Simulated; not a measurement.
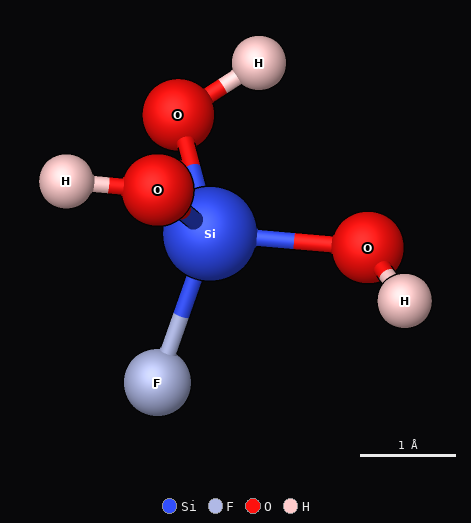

The structure as given in the input (ball-and-stick view, seen at a tilt). Bond lengths as drawn: F–Si 1.72 Å, H–O 0.96 to 1.02 Å and O–Si 1.63 to 1.67 Å.

**Molecular dynamics of SiH₃O₃F (part 1 of 2)**

- system: SiH₃O₃F
- method: RKS B3LYP-D4/def2-SVP

It belongs to a series of runs on one base structure; here: dynamics from the last frame of an earlier run.

**The input**
```yaml
crystal:
  periodic: [false, false, false]
  atoms:
    - { symbol: Si, position_ang: [-0.394564, -0.137668, 0.270436] }
    - { symbol: F, position_ang: [-0.542867, 0.125907, 1.967637] }
    - { symbol: O, position_ang: [1.003681, -0.758635, -0.288694] }
    - { symbol: H, position_ang: [1.287244, -0.215975, -1.098794] }
    - { symbol: O, position_ang: [-0.575517, 1.376717, -0.409732] }
    - { symbol: H, position_ang: [-1.4268, 1.819122, -0.344512] }
    - { symbol: O, position_ang: [-1.576157, -1.120397, -0.328971] }
    - { symbol: H, position_ang: [-1.654437, -2.039642, -0.005339] }
basis:
  gaussian: { orbitals: def2-SVP }
hamiltonian:
  xc: b3lyp
  dispersion: d4
md:
  timestep: 0.5
  n_steps: 150
  ensemble: nve
  temperature: 300.0
  initial_velocities: maxwell_boltzmann
  seed: 859832
```

Hardware: 2 threads of Arm Neoverse V2, 24 GiB of memory available, shared host.

Launch command:
```bash
dft run input.yaml --threads 2 --pin off --max-ram 3072MiB --backend cpu --events-out ev --progress --plain --runs-dir out
```

**The program's output**
```
Engine: dft, aarch64-unknown-linux-gnu
Functional definition: B3LYP
  parameter a0 = 0.2
  parameter ax = 0.72
  parameter ac = 0.81
  exchange = (1 - a0 - ax)*slater_x + ax*b88_x + a0*exact_x
  correlation = (1 - ac)*vwn_rpa_c + ac*lyp_c
884 factors; integrals over basis functions are off by at most 4.5e-4 eV
mean field evaluation 1: about -16768.7296 eV, gradient 8.4e1 eV
mean field evaluation 2: about -16753.8442 eV, gradient 1.2e2 eV
mean field evaluation 4: about -16780.4277 eV, gradient 4.3e0 eV
mean field evaluation 8: about -16780.4576 eV, gradient 2.7e-2 eV
mean field -16780.45755760 eV, -616.6704410392 hartree, gradient 2.7e-5 eV, S^2 0.000000; 0 other end points of the search recorded, 0 dependent functions left out
the calculation of the forces begins
reference -16780.45774851 eV, -616.6704480551 hartree; 25, 25 occupied and 64, 64 virtual orbitals, 884 factors
md step     0: t =     0.00 fs  T =   300.0 K  F+E_penalty+E_count = -16780.70052819 eV  E_kin = 0.232668 eV  conserved = -16780.46786019 eV  (24 SCF iters)
these checks for a lower state are left out or cut short: starts, cluster_reference, orbital_swaps, neighbouring_geometries, increment
884 factors; integrals over basis functions are off by at most 4.5e-4 eV
mean field evaluation 16: about -16780.4505 eV, gradient 1.4e0 eV
mean field -16780.45849316 eV, -616.6704754202 hartree, gradient 5.6e-5 eV, S^2 0.000000; 0 other end points of the search recorded, 0 dependent functions left out
the calculation of the forces begins
reference -16780.45868396 eV, -616.6704824319 hartree; 25, 25 occupied and 64, 64 virtual orbitals, 884 factors
md step     1: t =     0.50 fs  T =   301.5 K  F+E_penalty+E_count = -16780.70161914 eV  E_kin = 0.233825 eV  conserved = -16780.46779380 eV  (25 SCF iters)
[... from here on the SCF iterations and repeated set-up lines of each step are left out, up to the last step ...]
md step     2: t =     1.00 fs  T =   294.9 K  F+E_penalty+E_count = -16780.69587907 eV  E_kin = 0.228730 eV  conserved = -16780.46714914 eV  (24 SCF iters)
md step     3: t =     1.50 fs  T =   293.0 K  F+E_penalty+E_count = -16780.69360869 eV  E_kin = 0.227236 eV  conserved = -16780.46637315 eV  (24 SCF iters)
md step     4: t =     2.00 fs  T =   309.7 K  F+E_penalty+E_count = -16780.70642556 eV  E_kin = 0.240190 eV  conserved = -16780.46623522 eV  (25 SCF iters)
md step     5: t =     2.50 fs  T =   347.1 K  F+E_penalty+E_count = -16780.73619732 eV  E_kin = 0.269223 eV  conserved = -16780.46697389 eV  (25 SCF iters, 3 dispersion substeps)
md step     6: t =     3.00 fs  T =   391.8 K  F+E_penalty+E_count = -16780.77178309 eV  E_kin = 0.303849 eV  conserved = -16780.46793434 eV  (24 SCF iters, 3 dispersion substeps)
md step     7: t =     3.50 fs  T =   425.6 K  F+E_penalty+E_count = -16780.79838912 eV  E_kin = 0.330091 eV  conserved = -16780.46829770 eV  (24 SCF iters, 3 dispersion substeps)
md step     8: t =     4.00 fs  T =   440.4 K  F+E_penalty+E_count = -16780.80950597 eV  E_kin = 0.341592 eV  conserved = -16780.46791399 eV  (24 SCF iters, 3 dispersion substeps)
md step     9: t =     4.50 fs  T =   441.4 K  F+E_penalty+E_count = -16780.80961354 eV  E_kin = 0.342335 eV  conserved = -16780.46727815 eV  (24 SCF iters, 3 dispersion substeps)
md step    10: t =     5.00 fs  T =   439.2 K  F+E_penalty+E_count = -16780.80750879 eV  E_kin = 0.340613 eV  conserved = -16780.46689559 eV  (24 SCF iters, 3 dispersion substeps)
md step    11: t =     5.50 fs  T =   441.2 K  F+E_penalty+E_count = -16780.80899424 eV  E_kin = 0.342150 eV  conserved = -16780.46684393 eV  (24 SCF iters, 3 dispersion substeps)
md step    12: t =     6.00 fs  T =   449.3 K  F+E_penalty+E_count = -16780.81533031 eV  E_kin = 0.348425 eV  conserved = -16780.46690573 eV  (24 SCF iters, 3 dispersion substeps)
md step    13: t =     6.50 fs  T =   462.9 K  F+E_penalty+E_count = -16780.82596142 eV  E_kin = 0.359024 eV  conserved = -16780.46693714 eV  (25 SCF iters, 3 dispersion substeps)
md step    14: t =     7.00 fs  T =   481.6 K  F+E_penalty+E_count = -16780.84049640 eV  E_kin = 0.373492 eV  conserved = -16780.46700452 eV  (25 SCF iters, 3 dispersion substeps)
md step    15: t =     7.50 fs  T =   503.7 K  F+E_penalty+E_count = -16780.85786302 eV  E_kin = 0.390616 eV  conserved = -16780.46724725 eV  (24 SCF iters, 3 dispersion substeps)
md step    16: t =     8.00 fs  T =   524.5 K  F+E_penalty+E_count = -16780.87447095 eV  E_kin = 0.406796 eV  conserved = -16780.46767503 eV  (24 SCF iters, 3 dispersion substeps)
md step    17: t =     8.50 fs  T =   536.7 K  F+E_penalty+E_count = -16780.88431839 eV  E_kin = 0.416258 eV  conserved = -16780.46806013 eV  (24 SCF iters, 3 dispersion substeps)
md step    18: t =     9.00 fs  T =   534.5 K  F+E_penalty+E_count = -16780.88253614 eV  E_kin = 0.414510 eV  conserved = -16780.46802585 eV  (24 SCF iters, 3 dispersion substeps)
md step    19: t =     9.50 fs  T =   520.2 K  F+E_penalty+E_count = -16780.87079915 eV  E_kin = 0.403411 eV  conserved = -16780.46738831 eV  (26 SCF iters, 3 dispersion substeps)
md step    20: t =    10.00 fs  T =   506.6 K  F+E_penalty+E_count = -16780.85946070 eV  E_kin = 0.392922 eV  conserved = -16780.46653895 eV  (24 SCF iters, 3 dispersion substeps)
md step    21: t =    10.50 fs  T =   509.3 K  F+E_penalty+E_count = -16780.86130995 eV  E_kin = 0.395029 eV  conserved = -16780.46628086 eV  (24 SCF iters, 3 dispersion substeps)
md step    22: t =    11.00 fs  T =   532.5 K  F+E_penalty+E_count = -16780.87994774 eV  E_kin = 0.412978 eV  conserved = -16780.46697015 eV  (24 SCF iters, 3 dispersion substeps)
md step    23: t =    11.50 fs  T =   563.3 K  F+E_penalty+E_count = -16780.90487914 eV  E_kin = 0.436872 eV  conserved = -16780.46800759 eV  (24 SCF iters, 3 dispersion substeps)
md step    24: t =    12.00 fs  T =   582.3 K  F+E_penalty+E_count = -16780.92012403 eV  E_kin = 0.451637 eV  conserved = -16780.46848685 eV  (24 SCF iters, 3 dispersion substeps)
md step    25: t =    12.50 fs  T =   579.3 K  F+E_penalty+E_count = -16780.91741810 eV  E_kin = 0.449293 eV  conserved = -16780.46812524 eV  (22 SCF iters, 3 dispersion substeps)
md step    26: t =    13.00 fs  T =   558.9 K  F+E_penalty+E_count = -16780.90083975 eV  E_kin = 0.433460 eV  conserved = -16780.46738022 eV  (23 SCF iters, 3 dispersion substeps)
md step    27: t =    13.50 fs  T =   533.7 K  F+E_penalty+E_count = -16780.88072546 eV  E_kin = 0.413885 eV  conserved = -16780.46684073 eV  (23 SCF iters, 3 dispersion substeps)
md step    28: t =    14.00 fs  T =   513.8 K  F+E_penalty+E_count = -16780.86520233 eV  E_kin = 0.398513 eV  conserved = -16780.46668946 eV  (23 SCF iters, 3 dispersion substeps)
md step    29: t =    14.50 fs  T =   503.4 K  F+E_penalty+E_count = -16780.85711833 eV  E_kin = 0.390382 eV  conserved = -16780.46673601 eV  (23 SCF iters, 3 dispersion substeps)
md step    30: t =    15.00 fs  T =   502.2 K  F+E_penalty+E_count = -16780.85629628 eV  E_kin = 0.389503 eV  conserved = -16780.46679280 eV  (24 SCF iters, 3 dispersion substeps)
md step    31: t =    15.50 fs  T =   509.6 K  F+E_penalty+E_count = -16780.86207244 eV  E_kin = 0.395194 eV  conserved = -16780.46687856 eV  (23 SCF iters, 3 dispersion substeps)
md step    32: t =    16.00 fs  T =   523.5 K  F+E_penalty+E_count = -16780.87313398 eV  E_kin = 0.406016 eV  conserved = -16780.46711814 eV  (23 SCF iters, 3 dispersion substeps)
md step    33: t =    16.50 fs  T =   539.5 K  F+E_penalty+E_count = -16780.88591929 eV  E_kin = 0.418385 eV  conserved = -16780.46753464 eV  (24 SCF iters, 3 dispersion substeps)
md step    34: t =    17.00 fs  T =   550.1 K  F+E_penalty+E_count = -16780.89455074 eV  E_kin = 0.426630 eV  conserved = -16780.46792072 eV  (24 SCF iters, 3 dispersion substeps)
md step    35: t =    17.50 fs  T =   549.5 K  F+E_penalty+E_count = -16780.89410359 eV  E_kin = 0.426200 eV  conserved = -16780.46790362 eV  (24 SCF iters, 3 dispersion substeps)
md step    36: t =    18.00 fs  T =   539.9 K  F+E_penalty+E_count = -16780.88599705 eV  E_kin = 0.418727 eV  conserved = -16780.46726995 eV  (24 SCF iters, 3 dispersion substeps)
md step    37: t =    18.50 fs  T =   534.1 K  F+E_penalty+E_count = -16780.88056989 eV  E_kin = 0.414199 eV  conserved = -16780.46637098 eV  (24 SCF iters, 3 dispersion substeps)
md step    38: t =    19.00 fs  T =   548.4 K  F+E_penalty+E_count = -16780.89135377 eV  E_kin = 0.425322 eV  conserved = -16780.46603218 eV  (24 SCF iters, 3 dispersion substeps)
md step    39: t =    19.50 fs  T =   588.4 K  F+E_penalty+E_count = -16780.92304040 eV  E_kin = 0.456323 eV  conserved = -16780.46671714 eV  (24 SCF iters, 3 dispersion substeps)
md step    40: t =    20.00 fs  T =   641.0 K  F+E_penalty+E_count = -16780.96502474 eV  E_kin = 0.497118 eV  conserved = -16780.46790680 eV  (24 SCF iters, 3 dispersion substeps)
md step    41: t =    20.50 fs  T =   683.8 K  F+E_penalty+E_count = -16780.99893057 eV  E_kin = 0.530304 eV  conserved = -16780.46862636 eV  (25 SCF iters, 3 dispersion substeps)
md step    42: t =    21.00 fs  T =   702.0 K  F+E_penalty+E_count = -16781.01284168 eV  E_kin = 0.544423 eV  conserved = -16780.46841850 eV  (24 SCF iters, 3 dispersion substeps)
md step    43: t =    21.50 fs  T =   697.3 K  F+E_penalty+E_count = -16781.00846153 eV  E_kin = 0.540836 eV  conserved = -16780.46762556 eV  (23 SCF iters, 3 dispersion substeps)
md step    44: t =    22.00 fs  T =   683.1 K  F+E_penalty+E_count = -16780.99667855 eV  E_kin = 0.529775 eV  conserved = -16780.46690326 eV  (24 SCF iters, 3 dispersion substeps)
md step    45: t =    22.50 fs  T =   672.5 K  F+E_penalty+E_count = -16780.98815780 eV  E_kin = 0.521544 eV  conserved = -16780.46661427 eV  (24 SCF iters, 3 dispersion substeps)
md step    46: t =    23.00 fs  T =   671.8 K  F+E_penalty+E_count = -16780.98770595 eV  E_kin = 0.521031 eV  conserved = -16780.46667446 eV  (24 SCF iters, 3 dispersion substeps)
md step    47: t =    23.50 fs  T =   680.9 K  F+E_penalty+E_count = -16780.99493885 eV  E_kin = 0.528086 eV  conserved = -16780.46685272 eV  (24 SCF iters, 3 dispersion substeps)
md step    48: t =    24.00 fs  T =   696.6 K  F+E_penalty+E_count = -16781.00735147 eV  E_kin = 0.540289 eV  conserved = -16780.46706238 eV  (24 SCF iters, 3 dispersion substeps)
md step    49: t =    24.50 fs  T =   714.7 K  F+E_penalty+E_count = -16781.02166459 eV  E_kin = 0.554301 eV  conserved = -16780.46736350 eV  (24 SCF iters, 3 dispersion substeps)
md step    50: t =    25.00 fs  T =   729.1 K  F+E_penalty+E_count = -16781.03322977 eV  E_kin = 0.565449 eV  conserved = -16780.46778029 eV  (24 SCF iters, 3 dispersion substeps)
md step    51: t =    25.50 fs  T =   732.2 K  F+E_penalty+E_count = -16781.03600554 eV  E_kin = 0.567860 eV  conserved = -16780.46814550 eV  (25 SCF iters, 3 dispersion substeps)
md step    52: t =    26.00 fs  T =   718.4 K  F+E_penalty+E_count = -16781.02527953 eV  E_kin = 0.557160 eV  conserved = -16780.46811975 eV  (24 SCF iters, 3 dispersion substeps)
md step    53: t =    26.50 fs  T =   690.0 K  F+E_penalty+E_count = -16781.00261836 eV  E_kin = 0.535147 eV  conserved = -16780.46747159 eV  (24 SCF iters, 3 dispersion substeps)
md step    54: t =    27.00 fs  T =   660.5 K  F+E_penalty+E_count = -16780.97874283 eV  E_kin = 0.512257 eV  conserved = -16780.46648563 eV  (24 SCF iters, 3 dispersion substeps)
md step    55: t =    27.50 fs  T =   648.2 K  F+E_penalty+E_count = -16780.96870002 eV  E_kin = 0.502728 eV  conserved = -16780.46597195 eV  (24 SCF iters, 3 dispersion substeps)
md step    56: t =    28.00 fs  T =   662.0 K  F+E_penalty+E_count = -16780.97992247 eV  E_kin = 0.513408 eV  conserved = -16780.46651405 eV  (24 SCF iters, 3 dispersion substeps)
md step    57: t =    28.50 fs  T =   691.5 K  F+E_penalty+E_count = -16781.00402087 eV  E_kin = 0.536283 eV  conserved = -16780.46773815 eV  (24 SCF iters, 3 dispersion substeps)
md step    58: t =    29.00 fs  T =   713.8 K  F+E_penalty+E_count = -16781.02227985 eV  E_kin = 0.553628 eV  conserved = -16780.46865150 eV  (24 SCF iters, 3 dispersion substeps)
md step    59: t =    29.50 fs  T =   711.1 K  F+E_penalty+E_count = -16781.02015110 eV  E_kin = 0.551539 eV  conserved = -16780.46861232 eV  (24 SCF iters, 3 dispersion substeps)
md step    60: t =    30.00 fs  T =   682.4 K  F+E_penalty+E_count = -16780.99703239 eV  E_kin = 0.529241 eV  conserved = -16780.46779109 eV  (24 SCF iters, 3 dispersion substeps)
md step    61: t =    30.50 fs  T =   641.4 K  F+E_penalty+E_count = -16780.96426429 eV  E_kin = 0.497407 eV  conserved = -16780.46685773 eV  (25 SCF iters, 3 dispersion substeps)
md step    62: t =    31.00 fs  T =   604.9 K  F+E_penalty+E_count = -16780.93552210 eV  E_kin = 0.469164 eV  conserved = -16780.46635767 eV  (24 SCF iters, 3 dispersion substeps)
md step    63: t =    31.50 fs  T =   583.1 K  F+E_penalty+E_count = -16780.91861315 eV  E_kin = 0.452254 eV  conserved = -16780.46635916 eV  (25 SCF iters, 3 dispersion substeps)
md step    64: t =    32.00 fs  T =   576.8 K  F+E_penalty+E_count = -16780.91398176 eV  E_kin = 0.447369 eV  conserved = -16780.46661317 eV  (25 SCF iters, 3 dispersion substeps)
md step    65: t =    32.50 fs  T =   581.6 K  F+E_penalty+E_count = -16780.91797516 eV  E_kin = 0.451060 eV  conserved = -16780.46691539 eV  (24 SCF iters, 3 dispersion substeps)
md step    66: t =    33.00 fs  T =   591.3 K  F+E_penalty+E_count = -16780.92585362 eV  E_kin = 0.458608 eV  conserved = -16780.46724607 eV  (24 SCF iters, 3 dispersion substeps)
md step    67: t =    33.50 fs  T =   599.2 K  F+E_penalty+E_count = -16780.93238415 eV  E_kin = 0.464743 eV  conserved = -16780.46764130 eV  (25 SCF iters, 3 dispersion substeps)
md step    68: t =    34.00 fs  T =   597.9 K  F+E_penalty+E_count = -16780.93168714 eV  E_kin = 0.463683 eV  conserved = -16780.46800365 eV  (24 SCF iters, 3 dispersion substeps)
md step    69: t =    34.50 fs  T =   581.4 K  F+E_penalty+E_count = -16780.91896513 eV  E_kin = 0.450914 eV  conserved = -16780.46805082 eV  (24 SCF iters, 3 dispersion substeps)
md step    70: t =    35.00 fs  T =   550.8 K  F+E_penalty+E_count = -16780.89469113 eV  E_kin = 0.427178 eV  conserved = -16780.46751360 eV  (25 SCF iters, 3 dispersion substeps)
md step    71: t =    35.50 fs  T =   517.8 K  F+E_penalty+E_count = -16780.86810966 eV  E_kin = 0.401574 eV  conserved = -16780.46653568 eV  (25 SCF iters, 3 dispersion substeps)
md step    72: t =    36.00 fs  T =   501.0 K  F+E_penalty+E_count = -16780.85442007 eV  E_kin = 0.388586 eV  conserved = -16780.46583406 eV  (25 SCF iters, 3 dispersion substeps)
md step    73: t =    36.50 fs  T =   513.0 K  F+E_penalty+E_count = -16780.86400085 eV  E_kin = 0.397870 eV  conserved = -16780.46613107 eV  (25 SCF iters, 3 dispersion substeps)
md step    74: t =    37.00 fs  T =   547.7 K  F+E_penalty+E_count = -16780.89212663 eV  E_kin = 0.424811 eV  conserved = -16780.46731572 eV  (25 SCF iters, 3 dispersion substeps)
md step    75: t =    37.50 fs  T =   583.1 K  F+E_penalty+E_count = -16780.92073583 eV  E_kin = 0.452263 eV  conserved = -16780.46847254 eV  (24 SCF iters, 3 dispersion substeps)
md step    76: t =    38.00 fs  T =   597.0 K  F+E_penalty+E_count = -16780.93177975 eV  E_kin = 0.463007 eV  conserved = -16780.46877310 eV  (24 SCF iters, 3 dispersion substeps)
md step    77: t =    38.50 fs  T =   582.2 K  F+E_penalty+E_count = -16780.91964895 eV  E_kin = 0.451513 eV  conserved = -16780.46813560 eV  (24 SCF iters, 3 dispersion substeps)
md step    78: t =    39.00 fs  T =   548.9 K  F+E_penalty+E_count = -16780.89286365 eV  E_kin = 0.425732 eV  conserved = -16780.46713172 eV  (25 SCF iters, 3 dispersion substeps)
md step    79: t =    39.50 fs  T =   515.2 K  F+E_penalty+E_count = -16780.86596422 eV  E_kin = 0.399538 eV  conserved = -16780.46642614 eV  (25 SCF iters, 3 dispersion substeps)
md step    80: t =    40.00 fs  T =   494.3 K  F+E_penalty+E_count = -16780.84967642 eV  E_kin = 0.383397 eV  conserved = -16780.46627904 eV  (25 SCF iters, 3 dispersion substeps)
md step    81: t =    40.50 fs  T =   490.2 K  F+E_penalty+E_count = -16780.84668615 eV  E_kin = 0.380172 eV  conserved = -16780.46651398 eV  (24 SCF iters, 3 dispersion substeps)
md step    82: t =    41.00 fs  T =   498.9 K  F+E_penalty+E_count = -16780.85375762 eV  E_kin = 0.386896 eV  conserved = -16780.46686194 eV  (25 SCF iters, 3 dispersion substeps)
md step    83: t =    41.50 fs  T =   513.6 K  F+E_penalty+E_count = -16780.86554311 eV  E_kin = 0.398320 eV  conserved = -16780.46722289 eV  (24 SCF iters, 3 dispersion substeps)
md step    84: t =    42.00 fs  T =   526.9 K  F+E_penalty+E_count = -16780.87629896 eV  E_kin = 0.408675 eV  conserved = -16780.46762382 eV  (24 SCF iters, 3 dispersion substeps)
md step    85: t =    42.50 fs  T =   531.1 K  F+E_penalty+E_count = -16780.87989042 eV  E_kin = 0.411867 eV  conserved = -16780.46802307 eV  (24 SCF iters, 3 dispersion substeps)
md step    86: t =    43.00 fs  T =   519.1 K  F+E_penalty+E_count = -16780.87076189 eV  E_kin = 0.402571 eV  conserved = -16780.46819119 eV  (25 SCF iters, 3 dispersion substeps)
md step    87: t =    43.50 fs  T =   489.5 K  F+E_penalty+E_count = -16780.84746230 eV  E_kin = 0.379642 eV  conserved = -16780.46781993 eV  (25 SCF iters, 3 dispersion substeps)
md step    88: t =    44.00 fs  T =   451.3 K  F+E_penalty+E_count = -16780.81687421 eV  E_kin = 0.349988 eV  conserved = -16780.46688668 eV  (26 SCF iters, 3 dispersion substeps)
md step    89: t =    44.50 fs  T =   422.7 K  F+E_penalty+E_count = -16780.79383006 eV  E_kin = 0.327866 eV  conserved = -16780.46596369 eV  (26 SCF iters, 3 dispersion substeps)
md step    90: t =    45.00 fs  T =   420.8 K  F+E_penalty+E_count = -16780.79223066 eV  E_kin = 0.326340 eV  conserved = -16780.46589050 eV  (25 SCF iters, 3 dispersion substeps)
md step    91: t =    45.50 fs  T =   446.2 K  F+E_penalty+E_count = -16780.81290803 eV  E_kin = 0.346020 eV  conserved = -16780.46688787 eV  (24 SCF iters, 3 dispersion substeps)
md step    92: t =    46.00 fs  T =   480.2 K  F+E_penalty+E_count = -16780.84065237 eV  E_kin = 0.372437 eV  conserved = -16780.46821572 eV  (24 SCF iters, 3 dispersion substeps)
md step    93: t =    46.50 fs  T =   497.9 K  F+E_penalty+E_count = -16780.85501457 eV  E_kin = 0.386126 eV  conserved = -16780.46888818 eV  (24 SCF iters, 3 dispersion substeps)
md step    94: t =    47.00 fs  T =   485.3 K  F+E_penalty+E_count = -16780.84493257 eV  E_kin = 0.376410 eV  conserved = -16780.46852293 eV  (24 SCF iters, 3 dispersion substeps)
md step    95: t =    47.50 fs  T =   447.8 K  F+E_penalty+E_count = -16780.81483148 eV  E_kin = 0.347326 eV  conserved = -16780.46750551 eV  (24 SCF iters, 3 dispersion substeps)
md step    96: t =    48.00 fs  T =   403.3 K  F+E_penalty+E_count = -16780.77931610 eV  E_kin = 0.312762 eV  conserved = -16780.46655366 eV  (25 SCF iters, 3 dispersion substeps)
md step    97: t =    48.50 fs  T =   369.4 K  F+E_penalty+E_count = -16780.75264346 eV  E_kin = 0.286502 eV  conserved = -16780.46614103 eV  (26 SCF iters, 3 dispersion substeps)
md step    98: t =    49.00 fs  T =   354.8 K  F+E_penalty+E_count = -16780.74144148 eV  E_kin = 0.275188 eV  conserved = -16780.46625342 eV  (25 SCF iters, 3 dispersion substeps)
md step    99: t =    49.50 fs  T =   358.2 K  F+E_penalty+E_count = -16780.74441200 eV  E_kin = 0.277795 eV  conserved = -16780.46661663 eV  (25 SCF iters, 3 dispersion substeps)
md step   100: t =    50.00 fs  T =   372.7 K  F+E_penalty+E_count = -16780.75606110 eV  E_kin = 0.289023 eV  conserved = -16780.46703833 eV  (24 SCF iters, 3 dispersion substeps)
md step   101: t =    50.50 fs  T =   389.6 K  F+E_penalty+E_count = -16780.76967444 eV  E_kin = 0.302186 eV  conserved = -16780.46748843 eV  (24 SCF iters, 3 dispersion substeps)
md step   102: t =    51.00 fs  T =   400.0 K  F+E_penalty+E_count = -16780.77818382 eV  E_kin = 0.310243 eV  conserved = -16780.46794034 eV  (25 SCF iters, 3 dispersion substeps)
md step   103: t =    51.50 fs  T =   395.6 K  F+E_penalty+E_count = -16780.77501145 eV  E_kin = 0.306808 eV  conserved = -16780.46820342 eV  (26 SCF iters, 3 dispersion substeps)
md step   104: t =    52.00 fs  T =   372.9 K  F+E_penalty+E_count = -16780.75713945 eV  E_kin = 0.289184 eV  conserved = -16780.46795549 eV  (24 SCF iters, 3 dispersion substeps)
md step   105: t =    52.50 fs  T =   338.6 K  F+E_penalty+E_count = -16780.72968715 eV  E_kin = 0.262628 eV  conserved = -16780.46705948 eV  (25 SCF iters, 3 dispersion substeps)
```

The B3LYP-D4/def2-SVP dynamics run behind this (8 atoms in its input) took 4.1 min on 2 threads of Arm Neoverse V2. The machine was shared, so the time is rough. The program was a development build.
